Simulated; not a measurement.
# LaP (Pm-3m): seeking the equilibrium cell

Where does the pressure of LaP (Pm-3m) vanish?

Computed with an electronic-structure code (DFT r²SCAN, scalar-relativistic, plane waves, PAW, unless a step's input says otherwise).

### Step 1. Starting point

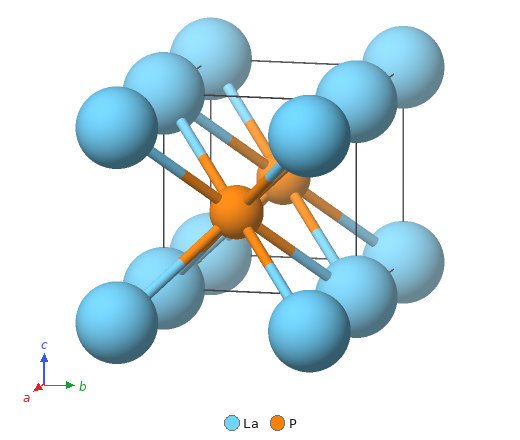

Start, viewed slightly off an axis; lanthanum blue, phosphorus orange. 2×1×1 cells are drawn. Atoms on the faces are drawn again on the opposite ones.

Structure file:

```cif
data_structure
_symmetry_space_group_name_H-M 'P 1'
_symmetry_Int_Tables_number 1
_cell_length_a 3.6372
_cell_length_b 3.6372
_cell_length_c 3.6372
_cell_angle_alpha 90.000
_cell_angle_beta 90.000
_cell_angle_gamma 90.000
_cell_volume 48.12
loop_
_atom_site_label
_atom_site_type_symbol
_atom_site_fract_x
_atom_site_fract_y
_atom_site_fract_z
_atom_site_occupancy
La1 La 0.00000 0.00000 0.00000 1
P1 P 0.50000 0.50000 0.50000 1
```

### Step 2. First run, at the start cell

The input, input.yaml:

```yaml
crystal:
  lattice:
    - [3.63717847, 0.0, 0.0]
    - [0.0, 3.63717847, 0.0]
    - [0.0, 0.0, 3.63717847]
  atoms:
    - { symbol: La, position: [0.0, 0.0, 0.0] }
    - { symbol: P, position: [0.5, 0.5, 0.5] }
basis:
  ecutwfc: 420
  ecutrho_ratio: 4
kpoints:
  mp_grid: { grid: [6, 6, 6] }
hamiltonian:
  xc: pbe
scf:
  occupations: { method: gaussian, width: 0.05 }
output:
  forces: true
  stress: true
  eigenvalues: true
```

Run with:

```sh
$ dft run input.yaml --threads 1 --pin off --max-ram 2560MiB --backend cpu --events-out ev --progress --plain --runs-dir out
```

Standard output:

```text
Warning: RAYON_NUM_THREADS=1 ignored (pool sized by the plan → 1); use --threads N
Engine: dft, aarch64-unknown-linux-gnu
Pseudopotentials: kind: paw
Pseudopotential: La, paw, valence charge 11, recommended cutoff 420 eV (normal), La.paw
Pseudopotential: P, paw, valence charge 5, recommended cutoff 420 eV (normal), P.paw
Functional definition: PBE
  parameter kappa = 0.804
  parameter beta = 0.06672455060314922
  exchange = pbe_x(kappa = kappa, mu = beta*pi^2/3)
  correlation = pbe_c(beta = beta)
Crystal: 2 atoms, lattice volume = 48.116 Å³
Basis set: ecut = 420 eV, 925 PW (Γ), exchange–correlation on 50×50×50 points (8 copies of the dense FFT grid, shifted against one another)
Bands: 12, of which v1, the nominal top of the filled ones, is band 8 counted from 1 (7 counted from 0)
Symmetry: 48 space group operations
Space group: Pm-3m (ITA 221), of the structure as read, at distance tolerance 3.6e-5 Å
k-points: 20 of 216
Non-local potential: La, projectors of the file, l = 0: 3, l = 1: 2, l = 2: 2, l = 3: 3
Non-local potential: P, projectors of the file, l = 0: 2, l = 1: 2, l = 2: 2
PAW form: soft (Blöchl's): semilocal exchange-correlation on the pseudo side does not see the compensation charge
PAW one-centre angular grid: La, 590 points (default); XC on 64 Gauss nodes
PAW one-centre angular grid: P, 110 points (default); XC on 64 Gauss nodes
Initial density: superposition of atomic densities (neutral atoms: chi_scale 0, normalization atom), corrected by the library's trained network
Initial wavefunctions: pseudopotential atomic-orbital guess
Functional: x = pbe(κ = 0.804, μ = 0.2195149727645171), c = pbe(β = 0.06672455060314922)
SCF iter   1: F=—  HF=-7008.202617 eV  |F-HF|=—  |Δ(HF+E_count)|=         —  Δρ=6.61e-3  dr2=4.02e-2  ethr=1.77e-3  ⟨swp⟩=4.8  Hψ=1288  notcnv=0
preconditioner: auto → none  [insulator: Δε(μ)=0.093 eV  Ē_g=10.863 eV  σ=0.050 eV  W_gap=0.79  n_scr=6 (ndim 8)  ℏωp=20.0 eV  f_vac=0.000  D(μ)=1.18/eV (n_scr^D=6)  ε∞_Penn≈4.4]
SCF iter   2: F=—  HF=-7008.201404 eV  |F-HF|=—  |Δ(HF+E_count)|=   1.21e-3  Δρ=5.14e-3  dr2=2.64e-2  ethr=2.51e-4  ⟨swp⟩=2.8  Hψ=579  notcnv=0  defer=1
SCF iter   3: F=—  HF=-7008.195693 eV  |F-HF|=—  |Δ(HF+E_count)|=   5.71e-3  Δρ=1.79e-3  dr2=1.58e-3  ethr=1.65e-4  ⟨swp⟩=2.5  Hψ=408  notcnv=0  defer=1
SCF iter   4: F=—  HF=-7008.195978 eV  |F-HF|=—  |Δ(HF+E_count)|=   2.85e-4  Δρ=4.19e-4  dr2=6.18e-5  ethr=9.88e-6  ⟨swp⟩=2.1  Hψ=309  notcnv=0  defer=1
SCF iter   5: F=—  HF=-7008.196061 eV  |F-HF|=—  |Δ(HF+E_count)|=   8.28e-5  Δρ=5.46e-5  dr2=1.27e-6  ethr=3.86e-7  ⟨swp⟩=2.5  Hψ=391  notcnv=0  defer=1
SCF iter   6: F=-7008.196062 eV  HF=-7008.196062 eV  |F-HF|=9.12e-9  |Δ(HF+E_count)|=   1.02e-6  Δρ=7.66e-6  dr2=2.35e-8  ethr=6.25e-10  ⟨swp⟩=7.5  Hψ=1478  notcnv=0
SCF 1 converged in 6 iterations: F = -7008.196062 eV  dr2 = 2.35e-8
SCF converged after 6 iterations
Free energy (F): -7008.196062 eV
Harris-Foulkes:  -7008.196062 eV  (|F-HF|=9.12e-9)
Internal energy: -7008.193177 eV  (E = F + TS)
E sigma→0 (E₀):  -7008.194620 eV
Entropy (-TS):   -0.002885 eV (-1.442 meV/atom)
Fermi energy:    11.293848 eV
--- Per-component energies (eV) ---
  E_band       = -9.068811
  E_kinetic    = 262.344025
  E_local      = -316.274355  (includes V_loc(G=0)·N_el)
  E_nonlocal   = 130.918043
  E_hartree    = 97.724098
  E_xc         = -201.363197
  E_vxc        = -209.087112  (∫ρ·V_xc dr)
  E_paw        = -5986.921552  (= ΣΔE_a)
  E_vpaw       = -72.419328  (= ΣTr[D̂ρ^β])
  E_aug_tail   = 0.000003  (compensation charges beyond the density's cutoff)
  E_ewald      = -994.620243
  E_smearing   = -0.002885  (= −TS)
  E_closure    = 0.000000  (closes the sum)
  Σ components = -7008.196062   (vs F -7008.196062, Δ=0.00e0)
--- Forces (eV/Å), atoms counted from 1 ---
  atom   1  La    -0.00000000     0.00000000     0.00000000
  atom   2  P      0.00000000    -0.00000000     0.00000000
  max |Σ_I F_I| component: 1.77e-30 eV/Å
--- Stress (GPa, compression-positive) ---
        0.254449       0.000000       0.000000
       -0.000000       0.254449       0.000000
        0.000000       0.000000       0.254449
  P = ⅓ Tr σ = 0.2544 GPa (2.544 kbar)
--- Band table (eV; the first three rows and the last of 20) ---
  k-point 0: bands = ["-21.1709", "-4.4688", "-4.4688", "-4.4688", "1.2726", "10.5896", "10.5896", "11.5500", "11.5500", "11.5501", "13.6390", "13.6390"]
  k-point 1: bands = ["-21.1464", "-4.8055", "-4.4387", "-4.4387", "1.6535", "9.7650", "10.7852", "11.2792", "11.2792", "12.0279", "13.5501", "13.6325"]
  k-point 2: bands = ["-21.0967", "-5.3914", "-4.3776", "-4.3776", "2.4503", "8.1166", "10.7403", "10.7403", "11.2907", "13.2059", "13.2648", "13.6271"]
  k-point 19: bands = ["-20.8885", "-5.1542", "-5.1542", "-5.1542", "3.3077", "7.4356", "7.4356", "7.4356", "13.6660", "13.6660", "13.6660", "13.9802"]
```

It took 1.6 s on 1 thread of Arm Neoverse V1, shared host; peak memory 0.28 GiB.

This gives: volume 24.058 Å³/atom, pressure 0.25 GPa, a metal on this mesh.

### Step 3. Next volume, run 2

Edit input.yaml of step 2 so:

```diff
@@ -2,5 +2,5 @@
   lattice:
-    - [3.63717847, 0.0, 0.0]
-    - [0.0, 3.63717847, 0.0]
-    - [0.0, 0.0, 3.63717847]
+    - [3.6420215895, 0.0, 0.0]
+    - [0.0, 3.6420215895, 0.0]
+    - [0.0, 0.0, 3.6420215895]
   atoms:
```

Run with:

```sh
$ dft run input.yaml --threads 1 --pin off --max-ram 2560MiB --backend cpu --events-out ev --progress --plain --runs-dir out
```

Standard output:

```text
Warning: RAYON_NUM_THREADS=1 ignored (pool sized by the plan → 1); use --threads N
[... 9 set-up lines as earlier in the session ...]
Crystal: 2 atoms, lattice volume = 48.309 Å³
Basis set: ecut = 420 eV, 949 PW (Γ), exchange–correlation on 50×50×50 points (8 copies of the dense FFT grid, shifted against one another)
Bands: 12, of which v1, the nominal top of the filled ones, is band 8 counted from 1 (7 counted from 0)
[... 2 set-up lines as earlier in the session ...]
k-points: 20 of 216
[... 8 set-up lines as earlier in the session ...]
SCF iter   1: F=—  HF=-7008.202805 eV  |F-HF|=—  |Δ(HF+E_count)|=         —  Δρ=6.60e-3  dr2=4.03e-2  ethr=1.77e-3  ⟨swp⟩=4.8  Hψ=1281  notcnv=0
preconditioner: auto → none  [insulator: Δε(μ)=0.100 eV  Ē_g=10.854 eV  σ=0.050 eV  W_gap=0.82  n_scr=6 (ndim 8)  ℏωp=20.0 eV  f_vac=0.000  D(μ)=1.13/eV (n_scr^D=6)  ε∞_Penn≈4.4]
SCF iter   2: F=—  HF=-7008.201519 eV  |F-HF|=—  |Δ(HF+E_count)|=   1.29e-3  Δρ=5.16e-3  dr2=2.67e-2  ethr=2.52e-4  ⟨swp⟩=2.8  Hψ=580  notcnv=0  defer=1
SCF iter   3: F=—  HF=-7008.195837 eV  |F-HF|=—  |Δ(HF+E_count)|=   5.68e-3  Δρ=1.83e-3  dr2=1.74e-3  ethr=1.67e-4  ⟨swp⟩=2.5  Hψ=409  notcnv=0  defer=1
SCF iter   4: F=—  HF=-7008.196113 eV  |F-HF|=—  |Δ(HF+E_count)|=   2.76e-4  Δρ=4.09e-4  dr2=5.77e-5  ethr=1.09e-5  ⟨swp⟩=2.1  Hψ=321  notcnv=0  defer=1
SCF iter   5: F=—  HF=-7008.196197 eV  |F-HF|=—  |Δ(HF+E_count)|=   8.32e-5  Δρ=5.92e-5  dr2=1.62e-6  ethr=3.60e-7  ⟨swp⟩=2.5  Hψ=393  notcnv=0  defer=1
SCF iter   6: F=-7008.196198 eV  HF=-7008.196198 eV  |F-HF|=1.82e-8  |Δ(HF+E_count)|=   1.15e-6  Δρ=9.60e-6  dr2=4.10e-8  ethr=6.25e-10  ⟨swp⟩=6.0  Hψ=1492  notcnv=0
SCF 1 converged in 6 iterations: F = -7008.196198 eV  dr2 = 4.10e-8
SCF converged after 6 iterations
Free energy (F): -7008.196198 eV
Harris-Foulkes:  -7008.196198 eV  (|F-HF|=1.82e-8)
Internal energy: -7008.193335 eV  (E = F + TS)
E sigma→0 (E₀):  -7008.194766 eV
Entropy (-TS):   -0.002863 eV (-1.431 meV/atom)
Fermi energy:    11.240917 eV
--- Per-component energies (eV) ---
  E_band       = -9.971914
  E_kinetic    = 262.168924
  E_local      = -317.887357  (includes V_loc(G=0)·N_el)
  E_nonlocal   = 130.910805
  E_hartree    = 98.124027
  E_xc         = -201.291126
  E_vxc        = -208.990222  (∫ρ·V_xc dr)
  E_paw        = -5986.921003  (= ΣΔE_a)
  E_vpaw       = -72.423870  (= ΣTr[D̂ρ^β])
  E_aug_tail   = 0.000002  (compensation charges beyond the density's cutoff)
  E_ewald      = -993.297608
  E_smearing   = -0.002863  (= −TS)
  E_closure    = -0.000000  (closes the sum)
  Σ components = -7008.196198   (vs F -7008.196198, Δ=0.00e0)
--- Forces (eV/Å), atoms counted from 1 ---
  atom   1  La    -0.00000000    -0.00000000     0.00000000
  atom   2  P      0.00000000    -0.00000000     0.00000000
  max |Σ_I F_I| component: 5.59e-31 eV/Å
--- Stress (GPa, compression-positive) ---
       -0.030987       0.000000       0.000000
        0.000000      -0.030987       0.000000
       -0.000000       0.000000      -0.030987
  P = ⅓ Tr σ = -0.0310 GPa (-0.310 kbar)
--- Band table (eV; the first three rows and the last of 20) ---
  k-point 0: bands = ["-21.2359", "-4.5369", "-4.5369", "-4.5369", "1.2314", "10.5444", "10.5444", "11.4924", "11.4924", "11.4924", "13.5717", "13.5717"]
  k-point 1: bands = ["-21.2118", "-4.8687", "-4.5073", "-4.5073", "1.6084", "9.7139", "10.7390", "11.2238", "11.2238", "11.9731", "13.4841", "13.5656"]
  k-point 2: bands = ["-21.1629", "-5.4471", "-4.4470", "-4.4470", "2.3982", "8.0691", "10.6891", "10.6891", "11.2415", "13.1426", "13.2025", "13.5601"]
  k-point 19: bands = ["-20.9581", "-5.2148", "-5.2148", "-5.2148", "3.2565", "7.3995", "7.3995", "7.3995", "13.5974", "13.5974", "13.5974", "13.9098"]
```

Run time: 1.1 s. Hardware: 1 thread of Arm Neoverse V1, shared host; peak memory 0.29 GiB.

In short: volume 24.154 Å³/atom, pressure -0.03 GPa, a metal on this mesh.

### Step 4. Another level, run 3

Edit input.yaml of step 3 so:

```diff
@@ -9,8 +9,8 @@
 basis:
-  ecutwfc: 420
+  ecutwfc: 500
   ecutrho_ratio: 4
 kpoints:
-  mp_grid: { grid: [6, 6, 6] }
+  mp_grid: { grid: [10, 10, 10] }
 hamiltonian:
-  xc: pbe
+  xc: r2scan
 scf:
```

Run with:

```sh
$ dft run input.yaml --threads 1 --pin off --max-ram 2560MiB --backend cpu --events-out ev --progress --plain --runs-dir out
```

Standard output:

```text
Warning: RAYON_NUM_THREADS=1 ignored (pool sized by the plan → 1); use --threads N
[... 2 set-up lines as earlier in the session ...]
Pseudopotential: La, paw, valence charge 11, recommended cutoff 500 eV (meta_gga), La.paw
Pseudopotential: P, paw, valence charge 5, recommended cutoff 500 eV (meta_gga), P.paw
Functional definition: r2SCAN
  parameter k0 = 0.174
  parameter k1 = 0.065
  parameter a1 = 4.9479
  exchange = r2scan_x(k0 = k0, k1 = k1, a1 = a1)
  correlation = r2scan_c
Crystal: 2 atoms, lattice volume = 48.309 Å³
Basis set: ecut = 500 eV, 1237 PW (Γ), exchange–correlation on 108×108×108 points (64 copies of the dense FFT grid, shifted against one another)
Bands: 12, of which v1, the nominal top of the filled ones, is band 8 counted from 1 (7 counted from 0)
[... 2 set-up lines as earlier in the session ...]
k-points: 56 of 1000
[... 3 set-up lines as earlier in the session ...]
PAW frozen core: La, regenerated for the run's functional (the file was generated under x = pbe(κ = 0.804, μ = 0.2195149727645171), c = pbe(β = 0.06672455060314922))
PAW frozen core: P, regenerated for the run's functional (the file was generated under x = pbe(κ = 0.804, μ = 0.2195149727645171), c = pbe(β = 0.06672455060314922))
PAW one-centre angular grid: La, 974 points (default); XC on 160 Gauss nodes
PAW one-centre angular grid: P, 302 points (default); XC on 160 Gauss nodes
[... 2 set-up lines as earlier in the session ...]
Functional: x = r2scan, c = r2scan; τ floored in thin density (d = 2e-4 eV/Å³)
SCF iter   1: F=—  HF=-7026.611607 eV  |F-HF|=—  |Δ(HF+E_count)|=         —  Δρ=1.27e-2  dr2=1.92e-1  dr2_τ=9.40e-3  ethr=1.77e-3  ⟨swp⟩=5.1  Hψ=3744  notcnv=0
preconditioner: auto → none  [insulator: Δε(μ)=0.055 eV  Ē_g=11.840 eV  σ=0.050 eV  W_gap=0.56  n_scr=6 (ndim 8)  ℏωp=20.0 eV  f_vac=0.000  D(μ)=0.64/eV (n_scr^D=0)  ε∞_Penn≈3.9]
SCF iter   2: F=—  HF=-7026.663246 eV  |F-HF|=—  |Δ(HF+E_count)|=   5.16e-2  Δρ=7.74e-3  dr2=5.33e-2  dr2_τ=3.80e-3  ethr=1.20e-3  ⟨swp⟩=3.1  Hψ=1937  notcnv=0
SCF iter   3: F=—  HF=-7026.651351 eV  |F-HF|=—  |Δ(HF+E_count)|=   1.19e-2  Δρ=2.83e-3  dr2=3.88e-3  dr2_τ=1.39e-4  ethr=3.33e-4  ⟨swp⟩=3.4  Hψ=1328  notcnv=0
SCF iter   4: F=—  HF=-7026.652657 eV  |F-HF|=—  |Δ(HF+E_count)|=   1.31e-3  Δρ=8.27e-4  dr2=7.69e-4  dr2_τ=1.26e-5  ethr=2.43e-5  ⟨swp⟩=2.1  Hψ=1148  notcnv=0
SCF iter   5: F=—  HF=-7026.652543 eV  |F-HF|=—  |Δ(HF+E_count)|=   1.14e-4  Δρ=3.64e-4  dr2=1.48e-4  dr2_τ=7.08e-7  ethr=4.80e-6  ⟨swp⟩=2.3  Hψ=924  notcnv=0
SCF iter   6: F=—  HF=-7026.652518 eV  |F-HF|=—  |Δ(HF+E_count)|=   2.51e-5  Δρ=6.78e-5  dr2=3.63e-6  dr2_τ=5.83e-8  ethr=9.22e-7  ⟨swp⟩=2.0  Hψ=924  notcnv=0
SCF iter   7: F=—  HF=-7026.652517 eV  |F-HF|=—  |Δ(HF+E_count)|=   9.72e-7  Δρ=9.89e-6  dr2=1.12e-7  dr2_τ=1.24e-9  ethr=2.27e-8  ⟨swp⟩=2.1  Hψ=986  notcnv=0
SCF iter   8: F=-7026.652517 eV  HF=-7026.652517 eV  |F-HF|=6.37e-11  |Δ(HF+E_count)|=   1.18e-8  Δρ=1.61e-6  dr2=7.44e-10  dr2_τ=7.74e-11  ethr=6.25e-10  ⟨swp⟩=7.3  Hψ=3766  notcnv=0
SCF 1 converged in 8 iterations: F = -7026.652517 eV  dr2 = 7.44e-10
SCF converged after 8 iterations
Free energy (F): -7026.652517 eV
Harris-Foulkes:  -7026.652517 eV  (|F-HF|=6.37e-11)
Internal energy: -7026.651532 eV  (E = F + TS)
E sigma→0 (E₀):  -7026.652024 eV
Entropy (-TS):   -0.000985 eV (-0.493 meV/atom)
Fermi energy:    11.387506 eV
--- Per-component energies (eV) ---
  E_band       = -17.871508
  E_kinetic    = 262.268683
  E_local      = -315.278172  (includes V_loc(G=0)·N_el)
  E_nonlocal   = 128.755759
  E_hartree    = 96.826823
  E_xc         = -191.423703
  E_vxc        = -226.186310  (∫ρ·V_xc dr)
  E_paw        = -6014.480984  (= ΣΔE_a)
  E_vpaw       = -71.912313  (= ΣTr[D̂ρ^β])
  E_aug_tail   = 0.000001  (compensation charges beyond the density's cutoff)
  E_vtau       = 10.826872  (kinetic-family band-sum trace: ∫τ·v_τ [+ j·A + Jᵃ·Aᵃ] dr)
  E_ewald      = -993.297608
  E_core_change = -0.022330  (= ΣΔE_core)
  E_smearing   = -0.000985  (= −TS)
  E_closure    = -0.000000  (closes the sum)
  Σ components = -7026.652517   (vs F -7026.652517, Δ=0.00e0)
--- Forces (eV/Å), atoms counted from 1 ---
  atom   1  La     0.00000000     0.00000000    -0.00000000
  atom   2  P      0.00000000    -0.00000000     0.00000000
  max |Σ_I F_I| component: 2.33e-30 eV/Å
--- Stress (GPa, compression-positive) ---
        0.480022       0.000000       0.000000
        0.000000       0.480022       0.000000
        0.000000       0.000000       0.480022
  P = ⅓ Tr σ = 0.4800 GPa (4.800 kbar)
--- Band table (eV; the first three rows and the last of 56) ---
  k-point 0: bands = ["-22.3969", "-5.2735", "-5.2735", "-5.2735", "0.7796", "10.7501", "10.7501", "11.5156", "11.5156", "11.5156", "13.9780", "13.9780"]
  k-point 1: bands = ["-22.3874", "-5.4045", "-5.2620", "-5.2620", "0.9287", "10.3516", "10.8251", "11.4024", "11.4024", "11.7607", "13.9445", "13.9723"]
  k-point 2: bands = ["-22.3624", "-5.7242", "-5.2315", "-5.2315", "1.3176", "9.3928", "11.0410", "11.1074", "11.1074", "12.4830", "13.8390", "13.9585"]
  k-point 55: bands = ["-22.1116", "-5.9349", "-5.9349", "-5.9349", "2.8998", "7.2212", "7.2212", "7.2212", "13.9871", "13.9871", "13.9871", "14.3253"]
```

It took 6.5 s on 1 thread of Arm Neoverse V1, shared host; peak memory 0.42 GiB.

Read off: volume 24.154 Å³/atom, pressure 0.48 GPa, no gap.

(Part 1 of 2 ends here.)
